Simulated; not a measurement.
# SnS₂: electron bands

A single layer of SnS₂ with a hexagonal cell, 2.9 Å from its lowest to its highest nuclei; a = 3.618 Å in the plane. The bands below were calculated with the LDA functional (a plane-wave cutoff of 420 eV and 6 × 6 × 1 k-points). Dots are the computed points. Zero is the top of the valence band.

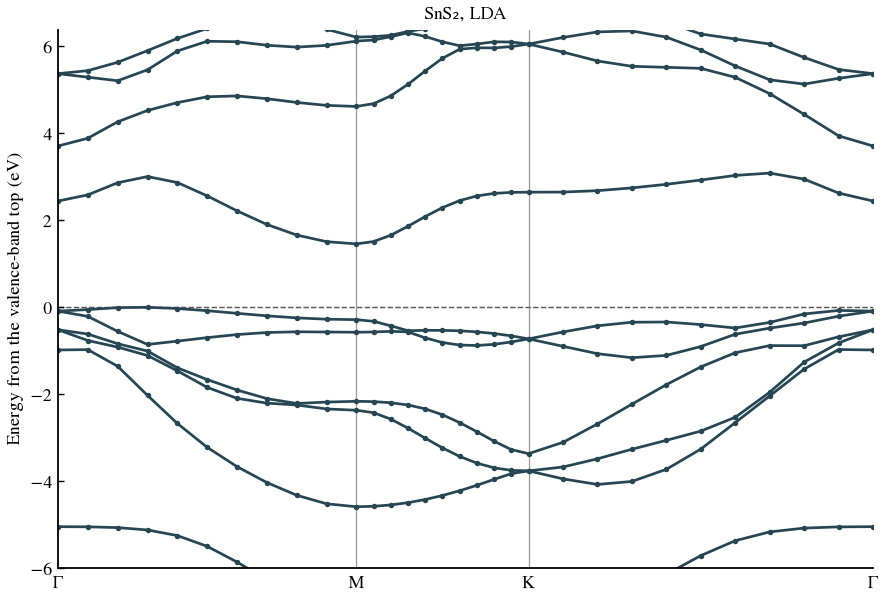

Along this path the valence-band top lies between Γ and M (about 30 % of the way from Γ) and the conduction-band bottom at M. The gap between them is 1.46 eV and indirect; the smallest vertical gap is 1.74 eV, at M. The uppermost set of filled bands, five in number, spans 4.6 eV on these lines. Gaps from LDA tend to fall short of measured ones, often by a third or more. Spin–orbit coupling is left out.

| point | highest filled (eV) | lowest empty (eV) | difference (eV) |
| --- | --- | --- | --- |
| Γ | −0.09 | 2.44 | 2.53 |
| M | −0.28 | 1.46 | 1.74 |
| K | −0.73 | 2.65 | 3.37 |

Cost of the run (SCF and bands, LDA, SnS2, 3 atoms, k-mesh 6×6×1, cutoff 420 eV): 1.9 s of wall time on 4 threads of Arm Neoverse V2, shared host.
